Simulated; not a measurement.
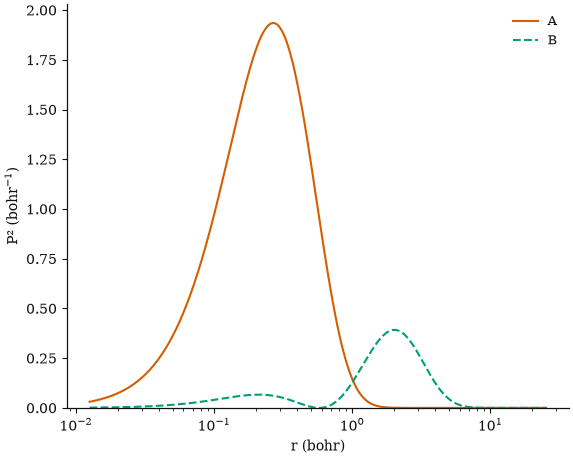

System: atomic beryllium (Be), configuration [He] 2s2. Theory: scalar-relativistic Kohn-Sham, LB94 model potential, spin-unpolarised, spherical densities, finite nucleus (computed with the in-house radial solver).

The plot shows the radial probability densities P² of 1s and 2s.

> Which curve belongs to which orbital?

A is 1s; B is 2s. 1s: outer maximum at 0.268 bohr, ⟨r⟩ = 0.416 bohr, 0 nodes, eigenvalue −121.1 eV; 2s: outer maximum at 2.02 bohr, ⟨r⟩ = 2.59 bohr, 1 node, eigenvalue −8.72 eV.

The run behind this took 0.7 s of wall time on one thread (processor not recorded).
